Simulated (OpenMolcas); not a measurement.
**Run report: CH4AlNO, single-point calculation (part 1 of 4)**

System: CH4AlNO.
Method: CASSCF/ANO-XS-VDZP, DKH2 (OpenMolcas 26.06).

The geometry comes from this level: PBE0-D4/def2-TZVP.

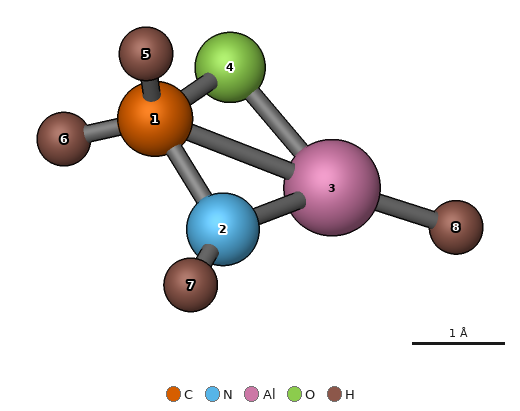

The input geometry (ball-and-stick view, seen at a tilt; atoms are numbered from 1 in the order of the input). Sticks mark near contacts.

Summary:

| quantity | value |
| --- | --- |
| outcome | converged |
| total energy | −411.999795 hartree |
| CASSCF energy | −411.999795 hartree |
| basis functions | 80 |
| hardware | 1 thread of Intel Xeon @ 2.50GHz (Skylake/Cascade Lake), 176 GiB of memory available, shared host |
| wall time | 4.5 s |
| peak memory | 0.084 GiB |

Input file:
```
* CH4AlNO CASSCF
>>> EXPORT MOLCAS_PRINT=2
&GATEWAY
Coord
8
angstrom
C       -0.254000       0.762000      -0.440000
N        0.576900       0.253100       0.654700
Al       0.036100      -1.359500       0.209100
O       -0.820500      -0.429100      -0.975000
H        0.332400       1.276900      -1.213500
H       -1.052500       1.431000      -0.090700
H        1.107700       0.887000       1.221500
H        0.166000      -2.878600       0.578000
Basis=ANO-XS-VDZP
Group=NoSym
RICD
&SEWARD
Relativistic=R02E00
&RASSCF
FileOrb=$CurrDir/step2.RasOrb
Spin=1
Nactel=4 0 0
Inactive=17
Ras2=5
OrbListing=Few
&LOPROP
NoField
```

Command:
```bash
export MOLCAS_MEM=1860
pymolcas step11.input > step11.log
```

The program's output:
```
--- Start Module: gateway ---

                                              &GATEWAY

                       available to each process: 1.9 GB of memory, 1 thread

++    Symmetry information:
      ---------------------

                    Character Table for C1

                             E
                    a        1  x, y, xy, Rz, z, xz, Ry, yz, Rx, I
--

++    Basis set information:
      ----------------------

      Basis set label: C.ANO-XS...3S2P1D.

      Electronic valence basis set:
      ------------------
      Associated Effective Charge   6.000000 au
      Associated Actual Charge      6.000000 au
      Nuclear Model: Finite nucleus - Gaussian distribution
        Gaussian exponent, Xi/bohr**(-2):  6.80775E+08

      Shell  nPrim  nBasis  Cartesian Spherical Contaminant
         s       8       3        X
         p       4       2        X
         d       1       1                 X

      Basis set label: N.ANO-XS...3S2P1D.

      Electronic valence basis set:
      ------------------
      Associated Effective Charge   7.000000 au
      Associated Actual Charge      7.000000 au
      Nuclear Model: Finite nucleus - Gaussian distribution
        Gaussian exponent, Xi/bohr**(-2):  6.28656E+08

      Shell  nPrim  nBasis  Cartesian Spherical Contaminant
         s       8       3        X
         p       4       2        X
         d       1       1                 X

      Basis set label: AL.ANO-XS...4S3P1D.

      Electronic valence basis set:
      ------------------
      Associated Effective Charge  13.000000 au
      Associated Actual Charge     13.000000 au
      Nuclear Model: Finite nucleus - Gaussian distribution
        Gaussian exponent, Xi/bohr**(-2):  4.43360E+08

      Shell  nPrim  nBasis  Cartesian Spherical Contaminant
         s      11       4        X
         p       7       3        X
         d       1       1                 X

      Basis set label: O.ANO-XS...3S2P1D.

      Electronic valence basis set:
      ------------------
      Associated Effective Charge   8.000000 au
      Associated Actual Charge      8.000000 au
      Nuclear Model: Finite nucleus - Gaussian distribution
        Gaussian exponent, Xi/bohr**(-2):  5.86314E+08

      Shell  nPrim  nBasis  Cartesian Spherical Contaminant
         s       8       3        X
         p       4       2        X
         d       1       1                 X

      Basis set label: H.ANO-XS...2S1P.

      Electronic valence basis set:
      ------------------
      Associated Effective Charge   1.000000 au
      Associated Actual Charge      1.000000 au
      Nuclear Model: Finite nucleus - Gaussian distribution
        Gaussian exponent, Xi/bohr**(-2):  2.12482E+09

      Shell  nPrim  nBasis  Cartesian Spherical Contaminant
         s       4       2        X
         p       1       1        X
--

++    Molecular structure info:
      -------------------------

                    ************************************************
                    **** Cartesian Coordinates / bohr, angstrom ****
                    ************************************************

     Center  Label                x              y              z                     x              y              z
        1      C1              -0.479990       1.439971      -0.831479             -0.254000       0.762000      -0.440000
        2      N2               1.090183       0.478290       1.237204              0.576900       0.253100       0.654700
        3      AL3              0.068219      -2.569083       0.395142              0.036100      -1.359500       0.209100
        4      O4              -1.550520      -0.810881      -1.842483             -0.820500      -0.429100      -0.975000
        5      H5               0.628145       2.412991      -2.293183              0.332400       1.276900      -1.213500
        6      H6              -1.988937       2.704198      -0.171398             -1.052500       1.431000      -0.090700
        7      H7               2.093250       1.676187       2.308300              1.107700       0.887000       1.221500
        8      H8               0.313695      -5.439766       1.092262              0.166000      -2.878600       0.578000

                    ***************************************
                    *    InterNuclear Distances / bohr    *
                    ***************************************

               1 C1            2 N2            3 AL3           4 O4            5 H5            6 H6
    1 C1       0.000000
    2 N2       2.769427        0.000000
    3 AL3      4.228197        3.322643        0.000000
    4 O4       2.689703        4.256730        3.273920        0.000000
    5 H5       2.076369        4.052182        5.688731        3.917023        0.000000
    6 H6       2.076270        4.052136        5.688616        3.916697        3.381699        0.000000
    7 H7       4.066397        1.894294        5.077720        6.057357        4.884983        4.885689
    8 H8       7.187593        5.970538        2.964297        5.789179        8.557214        8.557049

               7 H7            8 H8
    7 H7       0.000000
    8 H8       7.435210        0.000000

                    *******************************************
                    *    InterNuclear Distances / angstrom    *
                    *******************************************

               1 C1            2 N2            3 AL3           4 O4            5 H5            6 H6
    1 C1       0.000000
    2 N2       1.465518        0.000000
    3 AL3      2.237465        1.758267        0.000000
    4 O4       1.423329        2.252564        1.732484        0.000000
    5 H5       1.098767        2.144322        3.010347        2.072799        0.000000
    6 H6       1.098715        2.144298        3.010286        2.072627        1.789518        0.000000
    7 H7       2.151844        1.002417        2.687014        3.205415        2.585022        2.585395
    8 H8       3.803511        3.159473        1.568638        3.063502        4.528282        4.528195

               7 H7            8 H8
    7 H7       0.000000
    8 H8       3.934544        0.000000

                    **************************************
                    *    Valence Bond Angles / degree    *
                    **************************************
                          Atom centers                 Phi
                      2 N2       1 C1       4 O4       102.46
                      2 N2       1 C1       5 H5       112.71
                      2 N2       1 C1       6 H6       112.71
                      4 O4       1 C1       5 H5       109.87
                      4 O4       1 C1       6 H6       109.86
                      5 H5       1 C1       6 H6       109.05
                      1 C1       2 N2       7 H7       120.20

           ***************************************************************
           *              Valence Dihedral Angles / degree               *
           ***************************************************************
                    Atom centers                       Phi1     Phi2     Theta
           4 O4       1 C1       2 N2       7 H7        102.46   120.20   179.97
           5 H5       1 C1       2 N2       7 H7        112.71   120.20    61.94
           6 H6       1 C1       2 N2       7 H7        112.71   120.20   -62.01
--

            Nuclear Potential Energy            159.55813678 au

--- Stop Module: gateway /rc=_RC_ALL_IS_WELL_ ---

--- Start Module: seward ---

                                              &SEWARD

                       available to each process: 1.9 GB of memory, 1 thread

               SEWARD will generate:
                  Multipole Moment integrals up to order  2
                  Kinetic Energy integrals
                  Nuclear Attraction integrals (finite nuclei - Gaussian type)
                  One-Electron Hamiltonian integrals
                  Velocity integrals
                  Relativistic Douglas-Kroll-Hess integrals:
                    - Parametrization         : EXP
                    - DKH order of Hamiltonian: 2
                    - DKH order of Properties : 0
                         - multipole moment operators
                         - electric potential operators
                         - contact operators
                  Orbital angular momentum around ( -0.1698  -0.7800  -0.1441 )
                  Velocity quadrupole around ( -0.1698  -0.7800  -0.1441 )
                  RI decomposed two-electron repulsion integrals stored Cholesky style
                   - acCD auxiliary basis
                   - CD Threshold:   1.00E-04

                   Integrals are discarded if absolute value <: 1.00E-14
                   Integral cutoff threshold is set to       <: 1.00E-16

            Nuclear Potential Energy            159.55813678 au

      Basis set specifications :
      Symmetry species         a
      Basis functions           80

--- Stop Module: seward /rc=_RC_ALL_IS_WELL_ ---
--- Module seward spent 1 second ---

--- Start Module: rasscf ---

                                              &RASSCF

                       available to each process: 1.9 GB of memory, 1 thread

      Header of the ONEINT file:
      --------------------------

      OrdInt status: non-squared

      Cartesian coordinates in angstrom:
      -----------------------------------------------------
      No.  Label        X            Y            Z
      -----------------------------------------------------
       1   C1        -0.25400000   0.76200000  -0.44000000
       2   N2         0.57690000   0.25310000   0.65470000
       3   AL3        0.03610000  -1.35950000   0.20910000
       4   O4        -0.82050000  -0.42910000  -0.97500000
       5   H5         0.33240000   1.27690000  -1.21350000
       6   H6        -1.05250000   1.43100000  -0.09070000
       7   H7         1.10770000   0.88700000   1.22150000
       8   H8         0.16600000  -2.87860000   0.57800000
      -----------------------------------------------------
      Nuclear repulsion energy =  159.55813678

++    Wave function specifications:
      -----------------------------

      Number of closed shell electrons          34
      Number of electrons in active shells       4
      Max number of holes in RAS1 space          0
      Max nr of electrons in RAS3 space          0
      Number of inactive orbitals               17
      Number of active orbitals                  5
      Number of secondary orbitals              58
      Spin quantum number                      0.0
      State symmetry                             1
--

++    Orbital specifications:
      -----------------------

      Symmetry species                           1
                                                 a
      Frozen orbitals                            0
      Inactive orbitals                         17
      Active orbitals                            5
      RAS1 orbitals                              0
      RAS2 orbitals                              5
      RAS3 orbitals                              0
      Secondary orbitals                        58
      Deleted orbitals                           0
      Number of basis functions                 80
--

++    CI expansion specifications:
      ----------------------------

      Number of CSFs                            50
      Number of spin combinations               55
      Number of determinants                   100
      Number of root(s) required                 1
      Root chosen for geometry opt.              1
      CI root used                               1

      highest root included in the CI            1
      max. size of the explicit Hamiltonian     50
--

++    Optimization specifications:
      ----------------------------

      RASSCF algorithm: LK RI/DF
      Maximum number of macro iterations       200
      Maximum number of SX iterations          100
      Threshold for RASSCF energy            1.000E-08
      Threshold for max MO rotation          1.000E-01
      Threshold for max BLB element          1.000E-04
      Level shift parameter                  5.000E-01
      Make Quasi-Newton update
--

      The MO-coefficients are taken from the file:
      step2.RasOrb
      Title: RASSCF average (pseudo-natural) orbitals

      Total molecular charge    0.00

      ************************************************************************************************************************
      *                                            Wave function control section                                             *
      ************************************************************************************************************************

                                         RASSCF iterations: Energy and convergence statistics
                                         ----------------------------------------------------

          iter iter root      energy       change     param      element    value   shift minimum  type update hh:mm:ss
 Nr of preliminary CI iterations:   1
        1   1    5    1  -411.99979537    0.00E+00   1.54E-05   17  49 1  4.38E-06   0.00   0.00    SX    NO    0:00:00
        2   1    5    1  -411.99979537   -2.87E-10  -7.36E-06   18  45 1  1.85E-06   0.00   0.00    SX    NO    0:00:00
        3   1    4    1  -411.99979537   -3.37E-11   5.33E-06   17  49 1  1.77E-06   0.00   0.00    SX    NO    0:00:00
        4   1    4    1  -411.99979537   -3.47E-11  -4.15E-06    9  22 1  7.10E-07   0.00   0.00    SX    NO    0:00:00
      Convergence after  4 iterations
        5   1    4    1  -411.99979537   -5.12E-12  -4.15E-06   17  49 1  7.47E-07   0.00   0.00    SX    NO    0:00:00

      ************************************************************************************************************************
                                                      Wave function printout:
                       occupation of active orbitals, and spin coupling of open shells (u,d: Spin up or down)
      ************************************************************************************************************************

      Note: transformation to natural orbitals
      has been made, which may change the order of the CSFs.

      printout of CI-coefficients larger than  0.05 for root  1
      energy=    -411.999795
      conf/sym  11111     Coeff  Weight
             1  22000  -0.99087 0.98182
             8  20200   0.09693 0.00940
            25  02002   0.08625 0.00744

      Natural orbitals and occupation numbers for root  1
      sym 1:   1.984831   1.978654   0.019035   0.002314   0.015165

      ************************************************************************************************************************
      *                                                    Final results                                                     *
      ************************************************************************************************************************

++    Final optimization conditions:
      ------------------------------

      Average CI energy                            -411.99979537
      RASSCF energy for state  1                   -411.99979537
      Super-CI energy                                -0.00000000
      RASSCF energy change                           -0.00000000
      Max change in MO coefficients              -4.560E-06
      Max non-diagonal density matrix element    -4.149E-06
      Maximum BLB matrix element                  7.468E-07
      (orbital pair  17,  49 in symmetry   1)
      Norm of electronic gradient            3.219E-06
--

      Final state energy(ies):
      ------------------------

::    RASSCF root number  1 Total energy:   -411.99979537

++    Molecular orbitals:
      -------------------

      Pseudonatural active orbitals and approximate occupation numbers

      Molecular orbitals for symmetry species 1: a

      Orbital                 1         2         3         4         5         6         7         8         9        10
      Energy           -58.6006  -20.5288  -15.5318  -11.3000   -4.9170   -3.2109   -3.2107   -3.2091   -1.2318   -1.0575
      Occ. No.           2.0000    2.0000    2.0000    2.0000    2.0000    2.0000    2.0000    2.0000    2.0000    2.0000
```
